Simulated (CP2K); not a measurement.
# 4-acetylpyridine: C 1s absorption

4-acetylpyridine (C₇H₇NO) as a free molecule: its C 1s excitations, computed by linear-response time-dependent DFT in CP2K (PBE with 45 % exact exchange, aug-cc-pVDZ basis) at a relaxed geometry; the core level is corrected by the GW2X method. Each line is drawn as a Gaussian of 0.4 eV full width. Dashed lines mark the ionisation thresholds that lie within the plot.

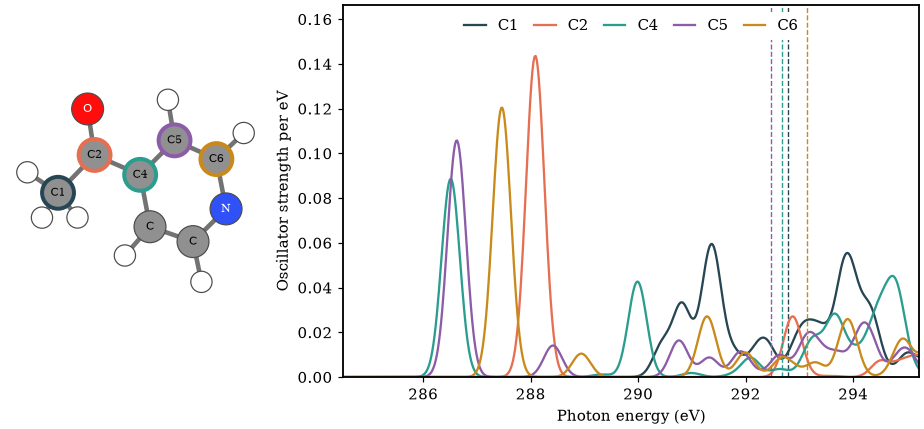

The first maxima lie at 286.5 eV for C4 (bonded to three C), 286.6 eV for C5 (bonded to two C and H), 287.5 eV for C6 (bonded to C, N and H), 288.1 eV for C2 (bonded to two C and O) and 290.8 eV for C1 (bonded to C and three H). The level of C2 is the deepest: its ionisation energy, 295.4 eV, exceeds that of C5 by 2.9 eV. C5 and C6 stand for several atoms each with the same bonds; the curves are for one atom. Against measured spectra such C 1s lines come out up to 2.5 eV too high, by how much varies from molecule to molecule. Vibrations aren't included. Lines above the threshold stand for a continuum and depend on the basis set.

The run (CP2K, core-level spectrum, PBEh(45%), all-electron, C7H7NO, 16 atoms, basis aug-cc-pVDZ) took 87 s on 2 threads of Arm Neoverse V1, shared host.
